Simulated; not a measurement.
# Sb2O: a trial structure relaxed, part 2 of 2

The task: take a trial cell of Sb2O to zero force and stress.

DFT PBE, scalar-relativistic, plane waves, PAW.

### 4 Final relaxation

The end of the coarse run is made exact in the group found at a tolerance of 0.06 Å and reduced to its primitive cell.

The input, input.yaml:

```yaml
crystal:
  lattice:
    - [0.0, 3.1341415776, 3.1341415776]
    - [3.1341415776, 0.0, 3.1341415776]
    - [3.1341415776, 3.1341415776, 0.0]
  atoms:
    - { symbol: Sb, position: [0.25, 0.25, 0.25] }
    - { symbol: Sb, position: [0.75, 0.75, 0.75] }
    - { symbol: O, position: [0.0, 0.0, 0.0] }
basis:
  ecutwfc: 420
kpoints:
  mp_grid: { grid: [12, 12, 12] }
hamiltonian:
  xc: pbe
scf:
  occupations: { method: gaussian, width: 0.1 }
output:
  forces: true
  stress: true
  eigenvalues: true
  write_density: true
  write_potential: true
  elf: true
  volumetric_format: npy
relax:
  adjacent_minimum: "off"
  f_tol: 0.01
  max_steps: 80
  cell: { stress_tol: 0.05 }
```

Launch:

```sh
$ dft run input.yaml --threads 1 --pin off --max-ram 2560MiB --backend cpu --events-out ev --progress --plain --runs-dir out
```

What it wrote:

```text
Warning: RAYON_NUM_THREADS=1 ignored (pool sized by the plan → 1); use --threads N
Engine: dft, aarch64-unknown-linux-gnu
Pseudopotentials: kind: paw
Pseudopotential: Sb, paw, valence charge 15, recommended cutoff 420 eV (normal), Sb.paw
Pseudopotential: O, paw, valence charge 6, recommended cutoff 420 eV (normal), O.paw
Functional definition: PBE
  parameter kappa = 0.804
  parameter beta = 0.06672455060314922
  exchange = pbe_x(kappa = kappa, mu = beta*pi^2/3)
  correlation = pbe_c(beta = beta)
Crystal: 3 atoms, lattice volume = 61.572 Å³
Basis set: ecut = 420 eV, 1243 PW (Γ), exchange–correlation on 60×60×60 points (8 copies of the dense FFT grid, shifted against one another)
Bands: 22, of which v1, the nominal top of the filled ones, is band 18 counted from 1 (17 counted from 0)
Symmetry: 48 space group operations
Space group: Fm-3m (ITA 225), of the structure as read, at distance tolerance 3.9e-5 Å
k-points: 72 of 1728
Non-local potential: Sb, projectors of the file, l = 0: 2, l = 1: 2, l = 2: 2, l = 3: 2
Non-local potential: O, projectors of the file, l = 0: 2, l = 1: 2, l = 2: 1
PAW form: soft (Blöchl's): semilocal exchange-correlation on the pseudo side does not see the compensation charge
PAW one-centre angular grid: Sb, 590 points (default); XC on 64 Gauss nodes
PAW one-centre angular grid: O, 110 points (default); XC on 64 Gauss nodes
Initial density: superposition of atomic densities (neutral atoms: chi_scale 0, normalization atom), corrected by the library's trained network
Initial wavefunctions: pseudopotential atomic-orbital guess
Functional: x = pbe(κ = 0.804, μ = 0.2195149727645171), c = pbe(β = 0.06672455060314922)
SCF iter   1: F=—  HF=-13533.148923 eV  |F-HF|=—  |Δ(HF+E_count)|=         —  Δρ=2.43e-3  dr2=3.81e-3  ethr=1.77e-3  ⟨swp⟩=5.7  Hψ=7285  notcnv=0
preconditioner: auto → Kerker (q_TF=auto, 2.495 Å⁻¹)  [metal: Δε(μ)=0.020 eV  Ē_g=8.820 eV  σ=0.100 eV  W_gap=0.11  n_scr=14 (ndim 8)  ℏωp=18.9 eV  f_vac=0.002  D(μ)=2.05/eV (n_scr^D=14)]
SCF iter   2: F=—  HF=-13533.146981 eV  |F-HF|=—  |Δ(HF+E_count)|=   1.94e-3  Δρ=1.28e-3  dr2=1.43e-3  ethr=1.06e-5  ⟨swp⟩=2.5  Hψ=3337  notcnv=0
SCF iter   3: F=—  HF=-13533.146905 eV  |F-HF|=—  |Δ(HF+E_count)|=   7.59e-5  Δρ=5.16e-4  dr2=2.44e-4  ethr=3.98e-6  ⟨swp⟩=2.5  Hψ=2913  notcnv=0
SCF iter   4: F=—  HF=-13533.146862 eV  |F-HF|=—  |Δ(HF+E_count)|=   4.35e-5  Δρ=2.42e-4  dr2=7.43e-5  ethr=6.79e-7  ⟨swp⟩=1.8  Hψ=2528  notcnv=0
SCF iter   5: F=—  HF=-13533.146871 eV  |F-HF|=—  |Δ(HF+E_count)|=   9.78e-6  Δρ=7.45e-5  dr2=2.69e-6  ethr=2.06e-7  ⟨swp⟩=2.0  Hψ=2081  notcnv=0
SCF iter   6: F=-13533.146873 eV  HF=-13533.146873 eV  |F-HF|=2.43e-8  |Δ(HF+E_count)|=   1.11e-6  Δρ=1.67e-5  dr2=8.90e-8  ethr=2.78e-10  ⟨swp⟩=7.0  Hψ=10893  notcnv=0
SCF 1 converged in 6 iterations: F = -13533.146873 eV  dr2 = 8.90e-8
relax step   1: F+E_penalty+E_count = -13533.14687254 eV  Δ(F+E_penalty+E_count) = +0.000e0 eV  max|allowed force component| = 1.542e-18 eV/Å  Δτ_max = 0.0000 Å  P = -0.059 GPa  Ω = 61.572 Å³  (6 SCF iters, dr2 threshold 1.00e-7 eV, accepted)
Crystal: 3 atoms, lattice volume = 61.443 Å³
Initial density: handed on by an earlier stage of this run
Initial wavefunctions: those handed on with the density
iter 1 solved again at ethr=1.45e-8 eV; its pass at ethr=3.10e-3 eV (dr2=5.22e-6 eV) is discarded
SCF iter   1: F=—  HF=-13533.147031 eV  |F-HF|=—  |Δ(HF+E_count)|=         —  Δρ=5.28e-5  dr2=1.90e-6  ethr=1.45e-8  ⟨swp⟩=3.0  Hψ=8747  notcnv=0
preconditioner: auto → Kerker (q_TF=auto, 2.496 Å⁻¹)  [metal: Δε(μ)=0.013 eV  Ē_g=8.827 eV  σ=0.100 eV  W_gap=0.08  n_scr=14 (ndim 8)  ℏωp=18.9 eV  f_vac=0.000  D(μ)=2.02/eV (n_scr^D=14)]
SCF iter   2: F=—  HF=-13533.147043 eV  |F-HF|=—  |Δ(HF+E_count)|=   1.14e-5  Δρ=3.31e-5  dr2=9.56e-7  ethr=5.29e-9  ⟨swp⟩=1.0  Hψ=1584  notcnv=0
SCF iter   3: F=—  HF=-13533.147042 eV  |F-HF|=—  |Δ(HF+E_count)|=   1.49e-7  Δρ=5.76e-6  dr2=2.17e-8  ethr=2.66e-9  ⟨swp⟩=2.0  Hψ=2117  notcnv=0
iter 4 did not close the SCF: its close was put off for the readings that it lacked (scf_convergence_deferred on its scf_iter line)
SCF iter   4: F=-13533.147042 eV  HF=-13533.147042 eV  |F-HF|=1.62e-10  |Δ(HF+E_count)|=   5.65e-9  Δρ=1.27e-6  dr2=1.39e-9  ethr=6.02e-11  ⟨swp⟩=2.4  Hψ=2103  notcnv=0
iter 5 did not close the SCF: its close was put off for the readings that it lacked (scf_convergence_deferred on its scf_iter line)
SCF iter   5: F=-13533.147042 eV  HF=-13533.147042 eV  |F-HF|=5.46e-11  |Δ(HF+E_count)|=  3.29e-10  Δρ=4.45e-7  dr2=2.38e-10  ethr=3.87e-12  ⟨swp⟩=2.4  Hψ=2153  notcnv=0
SCF iter   6: F=-13533.147042 eV  HF=-13533.147042 eV  |F-HF|=5.46e-12  |Δ(HF+E_count)|=  1.46e-11  Δρ=1.81e-7  dr2=3.21e-11  ethr=1.00e-12  ⟨swp⟩=4.2  Hψ=7877  notcnv=0
SCF 2 converged in 6 iterations: F = -13533.147042 eV  dr2 = 3.21e-11
relax step   2: F+E_penalty+E_count = -13533.14704243 eV  Δ(F+E_penalty+E_count) = -1.699e-4 eV  max|allowed force component| = 1.156e-16 eV/Å  Δτ_max = 0.0000 Å  P = +0.104 GPa  Ω = 61.443 Å³  energy of the carried Pulay correction = +1.880e-4 eV  (6 SCF iters, dr2 threshold 8.60e-9 eV, rejected (line search))
Crystal: 3 atoms, lattice volume = 61.526 Å³
iter 1 solved again at ethr=5.50e-9 eV; its pass at ethr=3.10e-3 eV (dr2=1.98e-6 eV) is discarded
SCF iter   1: F=—  HF=-13533.146937 eV  |F-HF|=—  |Δ(HF+E_count)|=         —  Δρ=3.35e-5  dr2=7.30e-7  ethr=5.50e-9  ⟨swp⟩=3.0  Hψ=8780  notcnv=0
preconditioner: auto → Kerker (q_TF=auto, 2.495 Å⁻¹)  [metal: Δε(μ)=0.011 eV  Ē_g=8.819 eV  σ=0.100 eV  W_gap=0.06  n_scr=14 (ndim 8)  ℏωp=18.9 eV  f_vac=0.000  D(μ)=2.03/eV (n_scr^D=14)]
SCF iter   2: F=—  HF=-13533.146949 eV  |F-HF|=—  |Δ(HF+E_count)|=   1.16e-5  Δρ=2.08e-5  dr2=3.54e-7  ethr=2.03e-9  ⟨swp⟩=1.0  Hψ=1584  notcnv=0
SCF iter   3: F=—  HF=-13533.146949 eV  |F-HF|=—  |Δ(HF+E_count)|=   4.75e-8  Δρ=3.73e-6  dr2=9.79e-9  ethr=9.84e-10  ⟨swp⟩=2.0  Hψ=2117  notcnv=0
SCF iter   4: F=—  HF=-13533.146949 eV  |F-HF|=—  |Δ(HF+E_count)|=   1.62e-9  Δρ=7.44e-7  dr2=2.42e-10  ethr=2.72e-11  ⟨swp⟩=2.7  Hψ=2778  notcnv=0
SCF iter   5: F=—  HF=-13533.146949 eV  |F-HF|=—  |Δ(HF+E_count)|=  6.00e-11  Δρ=2.30e-7  dr2=3.61e-11  ethr=1.00e-12  ⟨swp⟩=2.3  Hψ=2912  notcnv=0
SCF iter   6: F=-13533.146949 eV  HF=-13533.146949 eV  |F-HF|=9.09e-12  |Δ(HF+E_count)|=  9.09e-12  Δρ=6.73e-8  dr2=5.85e-12  ethr=1.00e-12  ⟨swp⟩=5.4  Hψ=6412  notcnv=0
SCF 3 converged in 6 iterations: F = -13533.146949 eV  dr2 = 5.85e-12
relax step   3: F+E_penalty+E_count = -13533.14694901 eV  Δ(F+E_penalty+E_count) = -7.646e-5 eV  max|allowed force component| = 7.960e-17 eV/Å  Δτ_max = 0.0000 Å  P = -0.000 GPa  Ω = 61.526 Å³  energy of the carried Pulay correction = +6.792e-5 eV  (6 SCF iters, accepted)
Initial wavefunctions: pseudopotential atomic-orbital guess (no wavefunctions were taken with the density)
iter 1 solved again at ethr=1.64e-7 eV; its pass at ethr=3.10e-3 eV (dr2=5.91e-5 eV) is discarded
SCF iter   1: F=—  HF=-13533.146861 eV  |F-HF|=—  |Δ(HF+E_count)|=         —  Δρ=4.62e-6  dr2=3.26e-9  ethr=1.64e-7  ⟨swp⟩=3.0  Hψ=11135  notcnv=0
eigensolver tolerance schedule: the retry pair's looser diagonalisation over-reported the residual by 18114.90 of it (diagonalisation noise at 23.24 of the residual, at the tolerance the schedule requests for it); recorded, not acted on — ethr = c·dr2/N_el stays at c = 1.0e-1
SCF iter   2: F=—  HF=-13533.146872 eV  |F-HF|=—  |Δ(HF+E_count)|=   1.11e-5  Δρ=2.11e-6  dr2=3.99e-10  ethr=9.06e-12  ⟨swp⟩=3.5  Hψ=4094  notcnv=0
SCF iter   3: F=—  HF=-13533.146872 eV  |F-HF|=—  |Δ(HF+E_count)|=  5.97e-10  Δρ=8.80e-7  dr2=7.91e-11  ethr=1.11e-12  ⟨swp⟩=3.0  Hψ=3152  notcnv=0
iter 4 did not close the SCF: its close was put off for the readings that it lacked (scf_convergence_deferred on its scf_iter line)
SCF iter   4: F=-13533.146872 eV  HF=-13533.146872 eV  |F-HF|=7.28e-12  |Δ(HF+E_count)|=  1.53e-10  Δρ=1.66e-7  dr2=3.81e-12  ethr=1.00e-12  ⟨swp⟩=1.0  Hψ=1584  notcnv=0
iter 5 did not close the SCF: its close was put off for the readings that it lacked (scf_convergence_deferred on its scf_iter line)
SCF iter   5: F=-13533.146872 eV  HF=-13533.146872 eV  |F-HF|=5.46e-12  |Δ(HF+E_count)|=  3.64e-12  Δρ=2.05e-8  dr2=3.12e-13  ethr=1.00e-12  ⟨swp⟩=1.0  Hψ=1584  notcnv=0
iter 6 did not close the SCF: its close was put off for the readings that it lacked (scf_convergence_deferred on its scf_iter line)
SCF iter   6: F=-13533.146872 eV  HF=-13533.146872 eV  |F-HF|=1.09e-11  |Δ(HF+E_count)|=  3.64e-12  Δρ=6.48e-9  dr2=3.44e-14  ethr=1.00e-12  ⟨swp⟩=1.0  Hψ=1584  notcnv=0
iter 7 did not close the SCF: its close was put off for the readings that it lacked (scf_convergence_deferred on its scf_iter line)
SCF iter   7: F=-13533.146872 eV  HF=-13533.146872 eV  |F-HF|=3.64e-12  |Δ(HF+E_count)|=  3.64e-12  Δρ=2.20e-9  dr2=2.56e-15  ethr=1.00e-12  ⟨swp⟩=1.0  Hψ=1584  notcnv=0
SCF iter   8: F=-13533.146872 eV  HF=-13533.146872 eV  |F-HF|=1.82e-12  |Δ(HF+E_count)|=  1.82e-12  Δρ=4.06e-10  dr2=9.12e-17  ethr=1.00e-12  ⟨swp⟩=2.3  Hψ=4043  notcnv=0
SCF 4 converged in 8 iterations: F = -13533.146872 eV  dr2 = 9.12e-17
relax step   4: F+E_penalty+E_count = -13533.14687219 eV  Δ(F+E_penalty+E_count) = +7.682e-5 eV  max|allowed force component| = 7.344e-17 eV/Å  Δτ_max = 0.0000 Å  P = -0.002 GPa  Ω = 61.526 Å³  stress off target by 1.66e-3 GPa  SCF on the basis re-selected at this cell (its energy is not comparable with the rows above)  (8 SCF iters)
basis re-selected at this cell: Δ(F+E_penalty+E_count) = +7.682e-5 eV, ΔP = -0.002 GPa vs the last step (what re-selecting the basis moved, of the pressure what is left beyond the Pulay correction that the steps carried, after the strain that the cell walked since its last selection, with what the two solves' SCF thresholds leave and, on support functions, any second-order correction that the steps lacked; it is no measure of the basis error at this ecutwfc). This SCF's stress stands 1.66e-3 GPa from its target on what of the cell is left free (relax.cell.stress_tol is 5.00e-2 GPa) and its largest allowed force component is 7.34e-17 eV/Å (relax.f_tol is 1.00e-2 eV/Å): within both
SCF converged after 8 iterations
Free energy (F): -13533.146872 eV
Harris-Foulkes:  -13533.146872 eV  (|F-HF|=1.82e-12)
Internal energy: -13533.136731 eV  (E = F + TS)
E sigma→0 (E₀):  -13533.141802 eV
Entropy (-TS):   -0.010141 eV (-3.380 meV/atom)
Fermi energy:    10.698440 eV
--- Per-component energies (eV) ---
  E_band       = -298.147823
  E_kinetic    = 584.573457
  E_local      = -3207.730361  (includes V_loc(G=0)·N_el)
  E_nonlocal   = 771.067671
  E_hartree    = 1429.308644
  E_xc         = -349.842536
  E_vxc        = -285.469476  (∫ρ·V_xc dr)
  E_paw        = -9305.401501  (= ΣΔE_a)
  E_vpaw       = -1019.208701  (= ΣTr[D̂ρ^β])
  E_aug_tail   = 0.002299  (compensation charges beyond the density's cutoff)
  E_ewald      = -3455.114404
  E_smearing   = -0.010141  (= −TS)
  E_closure    = -0.000000  (closes the sum)
  Σ components = -13533.146872   (vs F -13533.146872, Δ=0.00e0)
--- Forces (eV/Å), atoms counted from 1 ---
  atom   1  Sb     0.00000000     0.00000000     0.00000000
  atom   2  Sb    -0.00000000    -0.00000000    -0.00000000
  atom   3  O     -0.00000000     0.00000000    -0.00000000
  max |Σ_I F_I| component: 2.76e-30 eV/Å
--- Stress (GPa, compression-positive) ---
       -0.001662      -0.000000      -0.000000
       -0.000000      -0.001662       0.000000
       -0.000000       0.000000      -0.001662
  P = ⅓ Tr σ = -0.0017 GPa (-0.017 kbar)
--- Band table (eV; the first three rows and the last of 72) ---
  k-point 0: bands = ["-18.6890", "-18.6890", "-18.6041", "-18.6041", "-18.6041", "-18.5202", "-18.5202", "-18.5202", "-18.4662", "-18.4662", "-7.0416", "-0.1140", "5.8550", "7.3798", "7.3798", "7.3798", "9.0090", "9.0090", "9.0090", "14.2338", "14.2338", "14.2338"]
  k-point 1: bands = ["-18.6853", "-18.6853", "-18.6028", "-18.6026", "-18.6026", "-18.5215", "-18.5215", "-18.5215", "-18.4701", "-18.4701", "-7.0214", "-0.1016", "5.4953", "7.2859", "7.2991", "7.2991", "9.1321", "9.1321", "9.5550", "13.9765", "13.9765", "14.0491"]
  k-point 2: bands = ["-18.6744", "-18.6744", "-18.5989", "-18.5980", "-18.5980", "-18.5256", "-18.5253", "-18.5253", "-18.4814", "-18.4814", "-6.9653", "-0.0570", "4.6247", "7.1237", "7.1237", "7.4434", "9.4168", "9.4168", "10.4629", "13.4689", "13.4689", "13.7025"]
  k-point 71: bands = ["-18.6394", "-18.6394", "-18.5890", "-18.5846", "-18.5581", "-18.5581", "-18.5365", "-18.5364", "-18.5183", "-18.5183", "-6.6218", "1.2684", "1.2684", "4.8733", "7.7218", "8.2450", "8.2450", "9.7864", "12.1973", "12.1973", "16.3799", "16.5058"]
--- Relaxed structure (3 steps of the walk, 2 accepted, 1 SCFs on fresh bases) ---
  F+E_penalty+E_count = -13533.14687219 eV   max|allowed force component| = 7.344e-17 eV/Å   (the final SCF, on the basis selected at the relaxed cell)
  cell:  # Å, volume = 61.5258 Å³
    - [-1.273843008223896e-35, 3.1333504971089643, 3.1333504971089643]
    - [3.1333504971089643, -1.019074406579118e-34, 3.1333504971089643]
    - [3.1333504971089643, 3.1333504971089643, -2.165533113980626e-34]
  atoms:
    - { symbol: Sb, position: [0.25, 0.25, 0.25] }
    - { symbol: Sb, position: [0.75, 0.75, 0.75] }
    - { symbol: O, position: [3.556972184860229e-36, -4.090392308502618e-36, -5.911235009792161e-36] }
```

It took 19 s on 1 thread of Arm Neoverse V2, shared host; peak memory 0.38 GiB.

The steps of the relaxation:

| step | energy from step 1 (eV/cell) | largest force component (eV/Å) | pressure (GPa) | volume (Å³) |
| --- | --- | --- | --- | --- |
| 1 | 0.0000 | 0.0000 | -0.06 | 61.57 |
| 2 | -0.0002 | 0.0000 | 0.10 | 61.44 |
| 3 | -0.0001 | 0.0000 | 0.00 | 61.53 |
| 4 | 0.0000 | 0.0000 | 0.00 | 61.53 |

Step 1 is the start. Step 4 repeats the geometry before it on a plane-wave basis chosen anew for that cell, so its energy need not be comparable with the rows above. Step 2 was tried and not accepted.

Lengths and angles in the start's conventional setting:

|  | before | after | change |
| --- | --- | --- | --- |
| a (Å) | 6.268 | 6.267 | 0.0 % |
| b (Å) | 6.268 | 6.267 | 0.0 % |
| c (Å) | 6.268 | 6.267 | 0.0 % |
| volume (Å³/atom) | 20.52 | 20.51 | -0.1 % |
| shortest distance (Å) | 2.714 | 2.714 | 0.0 % |
| space group (0.01 Å) | Fm-3m | Fm-3m | same |

The run keeps the 48 symmetry operations of the start, so it could not have lowered the symmetry.

Axes a, b and c in the maps are those of this run's conventional cell (a, b, c = 6.267, 6.267, 6.267 Å).

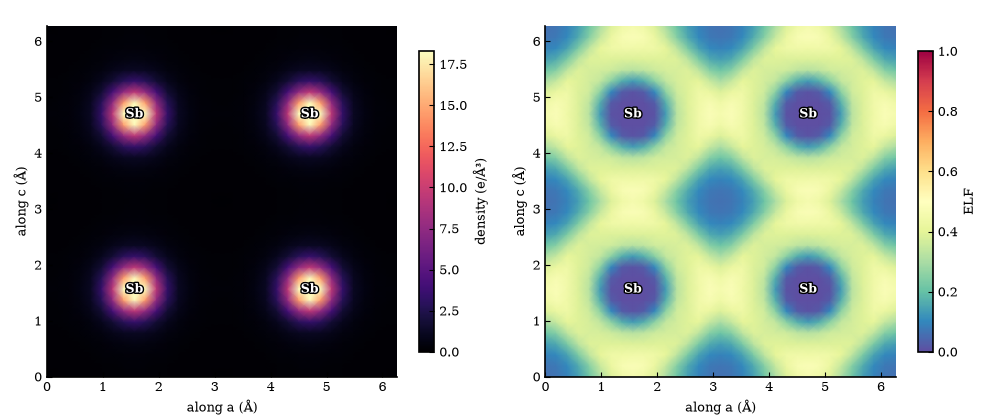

Density (left) and ELF (right) in a lattice plane of the grid's cell (edges 6.27 and 6.27 Å, at 0.250 of the third edge), which holds Sb. Only atoms in the plane are labelled; the density scale stops at 18.29 e/Å³. Both are smooth fields of the valence electrons: close to the nuclei they are not physical.

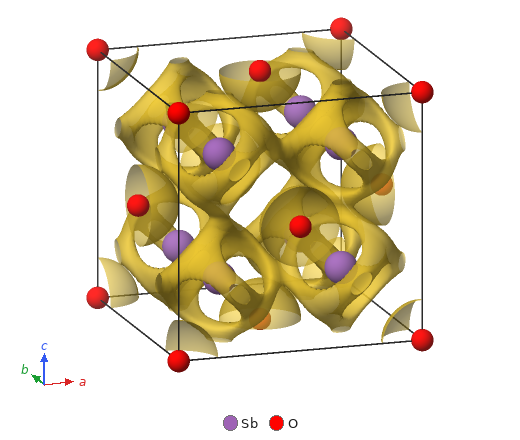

Surface of ELF = 0.43, drawn in one cell.

Maxima of ELF outside the ion cores: 0.82 in the shell around O, 0.6 Å from O; 0.49 beside Sb, off the lines to its neighbours, 1.4 Å from Sb.

### 5 Changed: xc revpbe, ecutwfc left out

The input, input.yaml:

```yaml
crystal:
  lattice:
    - [0.0, 3.1333504971, 3.1333504971]
    - [3.1333504971, 0.0, 3.1333504971]
    - [3.1333504971, 3.1333504971, 0.0]
  atoms:
    - { symbol: Sb, position: [0.25, 0.25, 0.25] }
    - { symbol: Sb, position: [0.75, 0.75, 0.75] }
    - { symbol: O, position: [0.0, 0.0, 0.0] }
kpoints:
  mp_grid: { grid: [12, 12, 12] }
hamiltonian:
  xc: revpbe
scf:
  occupations: { method: gaussian, width: 0.1 }
output:
  forces: true
  eigenvalues: true
  stress: true
```

Launch:

```sh
$ dft run input.yaml --threads 1 --pin off --max-ram 2560MiB --backend cpu --events-out ev --progress --plain --runs-dir out
```

What it wrote, shortened:

```text
Warning: RAYON_NUM_THREADS=1 ignored (pool sized by the plan → 1); use --threads N
[...]
[... 3 set-up lines as earlier in the session ...]
Functional definition: revPBE
[...]
Crystal: 3 atoms, lattice volume = 61.526 Å³
Basis set: ecut = 420 eV, 1243 PW (Γ), exchange–correlation on 60×60×60 points (8 copies of the dense FFT grid, shifted against one another)
Bands: 22, of which v1, the nominal top of the filled ones, is band 18 counted from 1 (17 counted from 0)
[... 2 set-up lines as earlier in the session ...]
k-points: 72 of 1728
[...]
SCF iter   1: F=—  HF=-13546.719316 eV  |F-HF|=—  |Δ(HF+E_count)|=         —  Δρ=3.77e-3  dr2=7.83e-3  ethr=1.77e-3  ⟨swp⟩=5.7  Hψ=7291  notcnv=0
[...]
SCF iter   7: F=-13546.716927 eV  HF=-13546.716927 eV  |F-HF|=2.29e-9  |Δ(HF+E_count)|=   3.47e-8  Δρ=5.04e-6  dr2=1.36e-8  ethr=2.78e-10  ⟨swp⟩=4.7  Hψ=5372  notcnv=0
[...]
SCF converged after 7 iterations
Free energy (F): -13546.716927 eV
[...]
E sigma→0 (E₀):  -13546.711854 eV
Entropy (-TS):   -0.010146 eV (-3.382 meV/atom)
Fermi energy:    10.783589 eV
[...]
--- Forces (eV/Å), atoms counted from 1 ---
  atom   1  Sb    -0.00000000     0.00000000     0.00000000
  atom   2  Sb    -0.00000000     0.00000000    -0.00000000
  atom   3  O     -0.00000000    -0.00000000    -0.00000000
[...]
--- Stress (GPa, compression-positive) ---
        1.396877      -0.000000       0.000000
       -0.000000       1.396877       0.000000
        0.000000      -0.000000       1.396877
  P = ⅓ Tr σ = 1.3969 GPa (13.969 kbar)
--- Band table (eV; the first three rows and the last of 72) ---
[... band rows left out ...]
[...]
```

Wall time 4 s (1 thread of Arm Neoverse V2, shared host); peak memory 0.36 GiB.

| run | ending | energy change | pressure (GPa) | gap (eV) | force (eV/Å) | cycles | time |
| --- | --- | --- | --- | --- | --- | --- | --- |
| step 4 | converged | - | 0.0 | 0.00 | 0.00 | - | 19 s |
| variant | converged | not comparable | 1.4 | 0.00 | 0.00 | 7 | 4 s |

After a change of functional the difference of the totals has no physical meaning; the pressure goes from 0.0 to 1.4 GPa. At this fixed cell a higher pressure means that this functional prefers a larger volume than the reference.

### 6 Results

What follows sums up all 2 parts. Changes of volume or cell count from the first structure of part 1.

| quantity | value |
| --- | --- |
| symmetry at the end (tolerance 0.05 Å) | space group Fm-3m (No. 225) |
| conventional cell | a = 6.267 Å, b = 6.267 Å, c = 6.267 Å, α = 90.00°, β = 90.00°, γ = 90.00° |
| volume | 20.51 Å³/atom |
| energy over the elements (uncorrected; H, N, O, F and Cl as molecules) | +0.27 eV/atom |
| gap on the mesh | none (metal) |

The space group Fm-3m (No. 225) is kept, and the volume per atom shrinks by 7.5 % from the first guess. With a positive formation energy it can't be a ground state. No finished test with a distortion of lower symmetry is shown, so the end may be a saddle point. Spin-orbit coupling is left out for Sb.
